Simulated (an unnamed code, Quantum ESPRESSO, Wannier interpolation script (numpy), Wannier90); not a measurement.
**free-standing square Re monolayer, spacing 2.904 A: anomalous Hall and Nernst conductivities from Wannier functions**

Wanted: a Wannier model of free-standing square Re monolayer, spacing 2.904 A with spin–orbit coupling, checked against the run, and its Hall response.

Calculated with the unnamed code; PBE, plane waves, spinors with spin–orbit coupling; Wannier interpolation.

## 1. The starting structure

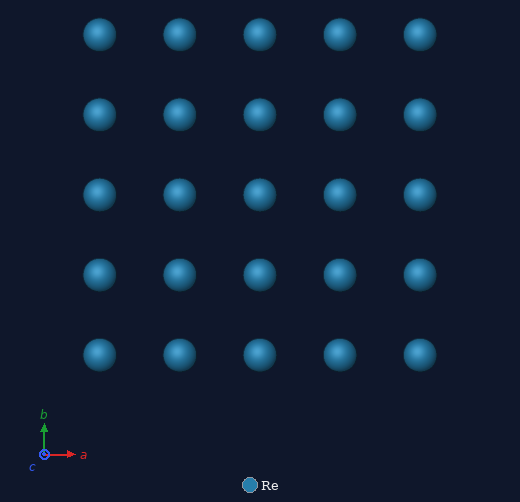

Start, viewed from above; rhenium blue. 4×4×1 cells are drawn. Some periodic images of atoms are drawn too.

The cell holds 1 atom: 1 Re. Cell: a = 2.904 Å, b = 2.904 Å, c = 14.000 Å, α = 90.0°, β = 90.0°, γ = 90.0°. model lattice. Vacuum lies along c.

 

## 2. SCF on spinors

Without spin–orbit coupling the anomalous Hall conductivity of a collinear magnet vanishes, so the run uses two-component states. It also sets the energy scale for the windows of the Wannier step. With the coupling on, the direction of the moments lowers the symmetry and decides which components may be finite. A path through the zone is solved too, as a test for the model.

Starting order: parallel moments, majority spin along (0.00, 0.00, 1.00).

Input file input.yaml:

```yaml
crystal:
  lattice:
    - [2.904, 0.0, 0.0]
    - [0.0, 2.904, 0.0]
    - [0.0, 0.0, 14.0]
  atoms:
    - { symbol: Re, position: [0.0, 0.0, 0.5], spin: 1.0, spin_axis: [0.0, 0.0, 1.0] }
kpoints:
  mp_grid: { grid: [7, 7, 1] }
  band_path:
    path: [[0.0, 0.0, 0.0], [0.0, 0.5, 0.0], [0.5, 0.5, 0.0], [0.0, 0.0, 0.0]]
    npoints: 15
scf:
  occupations: { method: gaussian, width: 0.05 }
  n_extra_bands: 13
  max_iter: 120
hamiltonian:
  xc: pbe
  pseudopotentials: { kind: nc_fr }
magnetization:
  noncollinear: true
  spin_orbit: true
basis:
  ecutwfc: 780.0
output:
  write_bands: true
  eigenvalues: true
checkpoint:
  write: ck
```

On the command line:

```
> dft run input.yaml --threads 2 --pin off --max-ram 6144MiB --backend cpu --events-out ev --progress --plain --runs-dir out
```

Numbers of over 12 decimals in the logs are rounded to 6 here.

Output:

```text
Warning: basis.ecutwfc = 780 eV is below the records' recommended 979.609905 eV, and the density's cutoff is lower with it unless basis.ecutrho_ratio is high enough to keep the records' density cutoff: compare with a run at a higher cutoff
scf.n_extra_bands = 13 over 15 filled bands (N_el = 15.0): the run solves 28 bands
Engine: dft, aarch64-unknown-linux-gnu
Pseudopotentials: kind: nc_fr
Pseudopotential: Re, nc_fr, valence charge 15, recommended cutoff 979.609905 eV (normal), Re.nc_fr.paw (PseudoDojo's, or run here from an input of PseudoDojo's: the run reads no file of this project's for it)
Functional definition: PBE
  parameter kappa = 0.804
  parameter beta = 0.066725
  exchange = pbe_x(kappa = kappa, mu = beta*pi^2/3)
  correlation = pbe_c(beta = beta)
Crystal: 1 atoms, lattice volume = 118.065 Å³
Basis set: ecut = 780 eV, 5863 PW (Γ)
Bands: 28, of which v1, the nominal top of the filled ones, is band 15 counted from 1 (14 counted from 0)
Symmetry: 8 space group operations + 8 with time reversal
Magnetic group: BNS 123.345 (UNI 1005), of the structure as read, at distance tolerance 4.9e-5 Å
k-points: 10 of 49 (time reversal used)
Projection manifold: j_resolved (fully-relativistic pseudo-atomic orbitals)
Non-local potential: Re, projectors of the file, l = 0: 2, l = 1: 4, l = 2: 4, l = 3: 4
Initial density: superposition of atomic densities (neutral atoms: chi_scale 0, normalization atom)
Starting moments: Σ|m| = 1 μB on 1 of 1 site
Initial wavefunctions: pseudopotential atomic-orbital guess
Functional: x = pbe(κ = 0.804, μ = 0.219515), c = pbe(β = 0.066725)
iter 1 solved again at ethr=1.70e-3 eV; its pass at ethr=3.10e-3 eV (dr2=2.56e-1 eV) is discarded
SCF iter   1: F=—  HF=-2361.564239 eV  |F-HF|=—  |Δ(HF+E_count)|=         —  Δρ=2.54e-2  dr2=2.72e-1  dr2_m=1.77e-1  ethr=1.70e-3  |M|=7.74e-1 ∫|m|=7.79e-1 μB  |m|>n=1.3e-1 m-floor=1.3e-1 τ_xc=0.0e0 mc-row=1.3e-1  β_m=0.30  ⟨swp⟩=2.1  Hψ=2215  notcnv=0
preconditioner: auto → none  [metal: Δε(μ)=0.035 eV  Ē_g=6.701 eV  σ=0.050 eV  W_gap=0.35  n_scr=8 (ndim 8)  ℏωp=9.0 eV  f_vac=0.661  D(μ)=5.34/eV (n_scr^D=48)  sad-step TF]
SCF iter   2: F=—  HF=-2361.573490 eV  |F-HF|=—  |Δ(HF+E_count)|=   9.25e-3  Δρ=1.82e-2  dr2=1.47e-1  dr2_m=9.07e-2  ethr=1.70e-3  |M|=8.07e-1 ∫|m|=8.13e-1 μB  |m|>n=4.4e-2 m-floor=4.5e-2 τ_xc=2.6e-3 mc-row=4.5e-2 uncertified=32  β_m=0.30  ⟨swp⟩=1.3  Hψ=291  notcnv=0
SCF iter   3: F=—  HF=-2361.568431 eV  |F-HF|=—  |Δ(HF+E_count)|=   5.06e-3  Δρ=1.25e-2  dr2=8.26e-3  dr2_m=4.23e-2  ethr=9.78e-4  |M|=8.67e-1 ∫|m|=8.71e-1 μB  |m|>n=0.0e0 m-floor=0.0e0 τ_xc=5.1e-3 mc-row=0.0e0 uncertified=15300  β_m=0.30  ⟨swp⟩=3.5  Hψ=527  notcnv=0  defer=3
SCF iter   4: F=—  HF=-2361.580851 eV  |F-HF|=—  |Δ(HF+E_count)|=   1.24e-2  Δρ=9.15e-3  dr2=1.49e-3  dr2_m=2.28e-2  ethr=5.51e-5  |M|=9.06e-1 ∫|m|=9.10e-1 μB  |m|>n=1.4e-2 m-floor=2.9e-2 τ_xc=6.0e-3 mc-row=2.9e-2 uncertified=12208  β_m=1.00  ⟨swp⟩=2.2  Hψ=470  notcnv=0  defer=58
SCF iter   5: F=—  HF=-2361.604251 eV  |F-HF|=—  |Δ(HF+E_count)|=   2.34e-2  Δρ=3.76e-3  dr2=4.90e-4  dr2_m=3.87e-3  ethr=9.92e-6  |M|=9.85e-1 ∫|m|=9.88e-1 μB  |m|>n=0.0e0 m-floor=0.0e0 τ_xc=7.6e-3 mc-row=0.0e0 uncertified=13340  β_m=1.00  ⟨swp⟩=3.0  Hψ=554  notcnv=0  defer=58
SCF iter   6: F=—  HF=-2361.613680 eV  |F-HF|=—  |Δ(HF+E_count)|=   9.43e-3  Δρ=3.75e-3  dr2=1.02e-3  dr2_m=3.98e-3  ethr=3.27e-6  |M|=1.05e0 ∫|m|=1.06e0 μB  |m|>n=0.0e0 m-floor=0.0e0 τ_xc=8.3e-3 mc-row=0.0e0 uncertified=8766  β_m=1.00  ⟨swp⟩=3.3  Hψ=534  notcnv=0  defer=63
SCF iter   7: F=—  HF=-2361.624206 eV  |F-HF|=—  |Δ(HF+E_count)|=   1.05e-2  Δρ=4.77e-3  dr2=1.21e-3  dr2_m=6.84e-3  ethr=3.27e-6  |M|=1.16e0 ∫|m|=1.17e0 μB  |m|>n=3.5e-4 m-floor=3.5e-4 τ_xc=8.5e-3 mc-row=3.5e-4 uncertified=5052  β_m=1.00  ⟨swp⟩=3.4  Hψ=529  notcnv=0  defer=65
SCF iter   8: F=—  HF=-2361.633388 eV  |F-HF|=—  |Δ(HF+E_count)|=   9.18e-3  Δρ=2.20e-3  dr2=5.70e-4  dr2_m=2.15e-3  ethr=3.27e-6  |M|=1.21e0 ∫|m|=1.22e0 μB  |m|>n=0.0e0 m-floor=0.0e0 τ_xc=7.7e-3 mc-row=0.0e0 uncertified=15854  β_m=1.00  ⟨swp⟩=3.3  Hψ=521  notcnv=0  defer=68
SCF iter   9: F=—  HF=-2361.635742 eV  |F-HF|=—  |Δ(HF+E_count)|=   2.35e-3  Δρ=1.15e-3  dr2=6.16e-4  dr2_m=1.04e-3  ethr=3.27e-6  |M|=1.23e0 ∫|m|=1.24e0 μB  |m|>n=0.0e0 m-floor=0.0e0 τ_xc=7.0e-3 mc-row=0.0e0 uncertified=14772  β_m=1.00  ⟨swp⟩=2.0  Hψ=378  notcnv=0  defer=69
[...]
spin-set hold released at iteration 10 (site moments contracting): the magnetisation degrees of freedom join the quasi-Newton model from the next iteration; the mixer history was flushed
[...]
SCF iter  14: F=—  HF=-2361.639354 eV  |F-HF|=—  |Δ(HF+E_count)|=   3.03e-4  Δρ=3.50e-4  dr2=2.28e-5  dr2_m=3.51e-5  ethr=1.01e-7  |M|=1.31e0 ∫|m|=1.33e0 μB  |m|>n=0.0e0 m-floor=0.0e0 τ_xc=2.6e-2 mc-row=0.0e0 uncertified=4136  β_m=0.90  ⟨swp⟩=3.1  Hψ=539  notcnv=0  defer=66
SCF iter  15: F=—  HF=-2361.639438 eV  |F-HF|=—  |Δ(HF+E_count)|=   8.36e-5  Δρ=3.90e-4  dr2=2.78e-5  dr2_m=4.35e-5  ethr=1.01e-7  |M|=1.33e0 ∫|m|=1.35e0 μB  |m|>n=0.0e0 m-floor=0.0e0 τ_xc=2.9e-2 mc-row=0.0e0 uncertified=892  β_m=0.45  ⟨swp⟩=2.1  Hψ=391  notcnv=0  defer=66
SCF iter  16: F=—  HF=-2361.639530 eV  |F-HF|=—  |Δ(HF+E_count)|=   9.18e-5  Δρ=2.92e-4  dr2=2.08e-6  dr2_m=2.48e-5  ethr=1.01e-7  |M|=1.35e0 ∫|m|=1.37e0 μB  |m|>n=0.0e0 m-floor=0.0e0 τ_xc=3.0e-2 mc-row=0.0e0 uncertified=3028  β_m=0.70  ⟨swp⟩=3.6  Hψ=475  notcnv=0  defer=66
SCF iter  17: F=—  HF=-2361.639659 eV  |F-HF|=—  |Δ(HF+E_count)|=   1.29e-4  Δρ=2.34e-4  dr2=4.92e-6  dr2_m=1.66e-5  ethr=1.39e-8  |M|=1.39e0 ∫|m|=1.41e0 μB  |m|>n=0.0e0 m-floor=0.0e0 τ_xc=3.1e-2 mc-row=0.0e0 uncertified=76  β_m=0.44  ⟨swp⟩=3.2  Hψ=538  notcnv=0  defer=66
SCF iter  18: F=—  HF=-2361.639725 eV  |F-HF|=—  |Δ(HF+E_count)|=   6.62e-5  Δρ=1.24e-4  dr2=1.82e-6  dr2_m=4.68e-6  ethr=1.39e-8  |M|=1.43e0 ∫|m|=1.44e0 μB  |m|>n=0.0e0 m-floor=0.0e0 τ_xc=3.4e-2 mc-row=0.0e0 uncertified=448  β_m=0.99  ⟨swp⟩=3.1  Hψ=527  notcnv=0  defer=66
SCF iter  19: F=—  HF=-2361.639728 eV  |F-HF|=—  |Δ(HF+E_count)|=   2.81e-6  Δρ=1.01e-4  dr2=7.29e-7  dr2_m=2.92e-6  ethr=1.21e-8  |M|=1.43e0 ∫|m|=1.44e0 μB  |m|>n=0.0e0 m-floor=0.0e0 τ_xc=3.4e-2 mc-row=0.0e0 uncertified=140  β_m=0.76  ⟨swp⟩=3.2  Hψ=443  notcnv=0  defer=66
SCF iter  20: F=—  HF=-2361.639717 eV  |F-HF|=—  |Δ(HF+E_count)|=   1.09e-5  Δρ=1.86e-4  dr2=8.92e-6  dr2_m=9.98e-6  ethr=4.86e-9  |M|=1.46e0 ∫|m|=1.47e0 μB  |m|>n=0.0e0 m-floor=0.0e0 τ_xc=3.6e-2 mc-row=0.0e0 uncertified=128  β_m=0.76  ⟨swp⟩=4.0  Hψ=598  notcnv=0  defer=66  recentre
SCF iter  21: F=—  HF=-2361.639730 eV  |F-HF|=—  |Δ(HF+E_count)|=   1.37e-5  Δρ=8.44e-5  dr2=6.20e-7  dr2_m=2.03e-6  ethr=4.86e-9  |M|=1.43e0 ∫|m|=1.45e0 μB  |m|>n=0.0e0 m-floor=0.0e0 τ_xc=3.4e-2 mc-row=0.0e0 uncertified=12  β_m=0.71  ⟨swp⟩=4.4  Hψ=634  notcnv=0  defer=66
SCF iter  22: F=—  HF=-2361.639736 eV  |F-HF|=—  |Δ(HF+E_count)|=   5.44e-6  Δρ=2.83e-5  dr2=1.14e-7  dr2_m=2.27e-7  ethr=4.14e-9  |M|=1.44e0 ∫|m|=1.45e0 μB  |m|>n=0.0e0 m-floor=0.0e0 τ_xc=3.5e-2 mc-row=0.0e0  β_m=0.80  ⟨swp⟩=3.6  Hψ=526  notcnv=0  defer=66
SCF iter  23: F=-2361.639736 eV  HF=-2361.639736 eV  |F-HF|=2.46e-10  |Δ(HF+E_count)|=   6.34e-7  Δρ=1.12e-6  dr2=7.71e-10  dr2_m=3.54e-10  ethr=6.67e-10  |M|=1.44e0 ∫|m|=1.46e0 μB  |m|>n=0.0e0 m-floor=0.0e0 τ_xc=3.5e-2 mc-row=0.0e0  ⟨swp⟩=12.5  Hψ=1646  notcnv=0
SCF 1 converged in 23 iterations: F = -2361.639736 eV  dr2 = 7.71e-10
NSCF: frozen V_eff on 46 k-points
SCF converged after 23 iterations
Magnetization: |M| = 1.4393 μB,  M = (+0.0000, +0.0000, +1.4393) μB
Absolute magnetization: 1.4556 μB (∫|m|)
  site 0: m = (+0.0000, -0.0000, +1.0734) μB, |m| = 1.0734 μB  (R = 1.20 Å)
Free energy (F): -2361.639736 eV
Harris-Foulkes:  -2361.639736 eV  (|F-HF|=2.46e-10)
Internal energy: -2361.634619 eV  (E = F + TS)
E sigma→0 (E₀):  -2361.637178 eV
Entropy (-TS):   -0.005118 eV (-5.118 meV/atom)
Fermi energy:    -1.260565 eV
--- Per-component energies (eV) ---
  E_band       = -445.870118
  E_kinetic    = 642.402955
  E_local      = -5705.322428  (includes V_loc(G=0)·N_el)
  E_nonlocal   = 99.119883
  E_hartree    = 2427.676238
  E_xc         = -466.024822
  E_vxc        = -337.421633  (∫ρ·V_xc dr)
  E_ewald      = 640.513555
  E_smearing   = -0.005118  (= −TS)
  E_closure    = 0.000000  (closes the sum)
  Σ components = -2361.639736   (vs F -2361.639736, Δ=0.00e0)
--- Band table (eV; the first three rows and the last of 10) ---
  k-point 0: bands = [... 11 lower, -4.0956, -3.1657, -1.7633, -0.5622, -0.4281, -0.3974, 0.1263, 0.2036, ... 9 higher]
  k-point 1: bands = [... 11 lower, -3.7452, -3.0144, -1.9709, -1.2917, -1.0127, -0.4255, 0.0817, 0.5505, ... 9 higher]
  k-point 2: bands = [... 11 lower, -2.9383, -2.6078, -2.5393, -2.0200, -0.9966, -0.6113, -0.3459, 0.0297, ... 9 higher]
  k-point 9: bands = [... 11 lower, -2.6141, -2.3103, -1.8277, -1.4926, 0.3070, 0.9352, 1.4161, 2.3761, ... 9 higher]
```

The job ended after 40 s (2 threads of Arm Neoverse V2, shared host; peak memory 0.78 GiB).

Reading the cycles: dr2 is the Hartree energy of the density residual (eV), the measure of convergence; HF is the Harris–Foulkes estimate of the energy, which meets the free energy F at convergence.

This step gave:

```yaml
fermi_energy: -1.261 eV
magnetization: 1.439 μB
```

Spin moment about the atom, smooth weight 0.5 Å wide by atom:

```
atom  x (μB)  y (μB)  z (μB)   size
 Re1   0.000   0.000   0.879  0.879
```

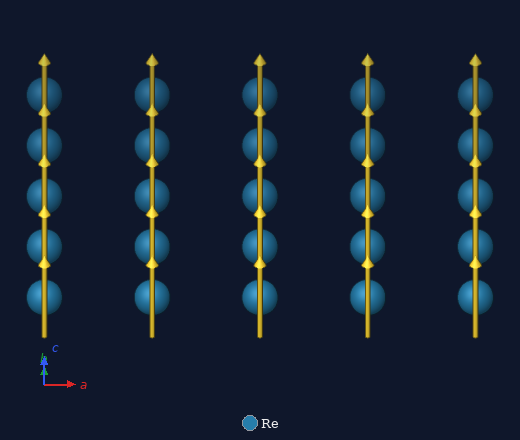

Spin moment about the atom, smooth weight 0.5 Å wide as arrows, the longest 0.879 μB. 4×4×1 cells are drawn. Some periodic images of atoms are drawn too.

The run ends ferromagnetic, in the typed pattern.

The cutoff lies under the one recommended for these potentials, to save time; total energies need not be converged at it.

## 3. Overlaps and projections

The dense sums are done on a tight-binding model made from this coarse mesh. The frozen window covers the Fermi energy, where the model has to be best; the outer window reaches high to give the trial orbitals states to project on.

Trial orbitals: Re 6s, Re 6p and Re 5d (18 spinor functions). The windows are counted from the Fermi energy of the run before: outer to 38.0 eV above it, frozen to 3.0 eV.

input.yaml, the sections that differ from step 2:

```yaml
kpoints:
  mp_grid: { grid: [7, 7, 1] }
checkpoint:
  read: ck
  post_process_only: true
output:
  wannier:
    kmesh: [5, 5, 1]
    projections:
      - { species: Re, l: s, shell: 6 }
      - { species: Re, l: p, shell: 6 }
      - { species: Re, l: d, shell: 5 }
    seedname: w
    disentanglement:
      window: [-7.04, 36.74]
      frozen_window: [-7.04, 1.74]
      conv_tol: 1.0e-07
      mix: 1.0
    minimise: true
    conv_tol: 1.0e-05
    max_iter: 1500
    write_tb: true
    ahc: { kmesh: [15, 15, 1], sigma_tolerance_s_per_cm: 10.0 }
# crystal, scf, hamiltonian, magnetization, basis: as in step 2
```

Output:

```text
[...]
Re: the file doesn't list 6p, so it is added from the neutral free atom
[...]
Crystal: 1 atoms, lattice volume = 118.065 Å³
Basis set: ecut = 780 eV, 5863 PW (Γ)
Bands: 28, of which v1, the nominal top of the filled ones, is band 15 counted from 1 (14 counted from 0)
Symmetry: 8 space group operations + 8 with time reversal
[...]
k-points: 10 of 49 (time reversal used)
Projection manifold: j_resolved (fully-relativistic pseudo-atomic orbitals)
[...]
Stability of the state it starts from, as read at its close in the noncollinear treatment: not read negative (Ritz values of 1 − χ₀K, real part plus size of imaginary part, from 0.067 to 0.26, by its mixing steps under the symmetry group of the SCF that read it)
Starting moments: Σ|m| = 1 μB on 1 of 1 site; this step starts from the density that it was given
[...]
NSCF: frozen V_eff on 10 k-points
SCF 1: post-processed at a frozen density
[...]
WARN: eigensolver did not converge (k=6): 1 band(s) unlocked after 2 eigensolves, warm-restarted (20 sweeps on the last) at ethr=1.63e-12 eV (storage-precision floor; scheduled 1.00e-12 eV) (lowest unlocked band 27, counted from 0; max residual 1.38e-5 eV among the unlocked bands, 1.38e-5 eV over every band; other slots of this pass that fall short are told together in one closing line; warning suppressed until the next SCF loop or pass starts)
the Wannier pass solved 9 of the 25 points of its mesh, and has the states at the others by symmetry: states obtained by the crystal's operations at points that were solved too leave a residual of 3.48e-13 eV (read by the count's bands and the next), within 1.11e-5 eV
[...]
post-processed at a frozen density (a non-self-consistent diagonalisation pass)
Frozen density: held to its close (this run's Kohn–Sham map moves it by 0.986 times the closing residual that it is held to, a close tighter than 2.5e-8 e/Å³ being held as that figure; up to 4 times is held)
Magnetization: |M| = 1.4393 μB,  M = (-0.0000, +0.0000, +1.4393) μB
Absolute magnetization: 1.4556 μB (∫|m|)
  site 0: m = (+0.0000, +0.0000, +1.0734) μB, |m| = 1.0734 μB  (R = 1.20 Å)
Free energy (F): -2361.639736 eV
[...]
Internal energy: -2361.634619 eV  (E = F + TS)
E sigma→0 (E₀):  -2361.637178 eV
Entropy (-TS):   -0.005118 eV (-5.118 meV/atom)
Fermi energy:    -1.260565 eV
[...]
--- Band table (eV; the first three rows and the last of 10) ---
  k-point 0: bands = [... 11 lower, -4.0956, -3.1657, -1.7633, -0.5622, -0.4281, -0.3974, 0.1263, 0.2036, ... 9 higher]
  k-point 1: bands = [... 11 lower, -3.7452, -3.0144, -1.9709, -1.2917, -1.0127, -0.4255, 0.0817, 0.5505, ... 9 higher]
  k-point 2: bands = [... 11 lower, -2.9383, -2.6078, -2.5393, -2.0200, -0.9966, -0.6113, -0.3459, 0.0297, ... 9 higher]
  k-point 9: bands = [... 11 lower, -2.6141, -2.3103, -1.8277, -1.4926, 0.3070, 0.9352, 1.4161, 2.3761, ... 9 higher]
Wannier search: line search 1 of at most 1500: gauge-dependent spread (as the search counts it) 12.3657605 Å², largest recent change 2.5e0 Å² and fall left 6.0e-2 Å² against conv_tol 1.0e-5 Å², 0 stops escaped
WARN: <dir> by an estimate from the overlaps, the levels of the selected subspace lie 0.020 eV from the frozen bands on average, midway between mesh points. Up to 0.02 eV counts as a good interpolation. More projections, another frozen window or a finer output.wannier.kmesh can bring them closer
```

It took 3.8 min on 2 threads; peak memory 1.8 GiB.

Read from the output:

```yaml
gauge_invariant_spread: 18.32 Å²
total_spread: 22.77 Å²
line_searches_of_the_spread: 46
subspace_iterations: 94
mean_miss_of_frozen_states_between_mesh_points: 0.02026 eV
```

w.ahc.toml

```text
mesh = [15, 15, 1]
sigma_tolerance_s_per_cm = 10.0
# the errors of sigma are of its sum over the zone: they say nothing of the Wannier model that is summed
dis_n_iter = 94
dis_converged = true
minimise_n_iter = 46
minimise_converged = true
minimise_end = "settled"
b_vectors_match_mmn = true
fermi_source = "both-meshes"

[[fermi]]
fermi_ev = -1.2836
sigma_source = "wannier-interpolation"
sigma_s_per_cm = [0.0023, -0.0001, -873.3559]

[fermi.scan]
fermi_ev = -1.2836
bz_sum = "stratified"
sigma_s_per_cm = [0.0023, -0.0001, -873.3559]
sigma_error_s_per_cm = [0.0023, 0.0006, 9.9306]
stratified_sigma_s_per_cm = [0.0023, -0.0001, -873.3559]
stratified_standard_error_s_per_cm = [0.0023, 0.0006, 9.9306]
near_crossing_error_s_per_cm = 2.5110
filled_states_min_max = [5, 8]
cells_refined = 1

[fermi.scan.terms_ang2]
omega_bar = [0.0000, 0.0000, 0.0024]
d_a = [-0.0000, 0.0000, 0.0337]
d_d = [0.0000, 0.0000, 4.2000]
```

The run warns that some states missed the solver's threshold; the test on the path below shows whether that reached the model.

(Part 1 of 3 ends here.)

[Logs and program files are shortened in this print: banners, set-up blocks, solver, clock and traceback lines can be left out without a mark of their own.]

[Logs are printed without paths, hosts, clocks, repeated set-up lines and the standing remarks that a program may print on its own settings, such as how far it seeks lower states.]

[Hosts, paths, dates, database ids (printed as entryN), source tags and the programs' standing remarks are cut or masked in the printed files.]

[Where a cell is said to come from a database of computed structures, the database is the Materials Project.]

[Lattice constants of own cells that a recipe calls measured were typed without a cited source.]

[This study's Quantum ESPRESSO runs used version 7.5.]
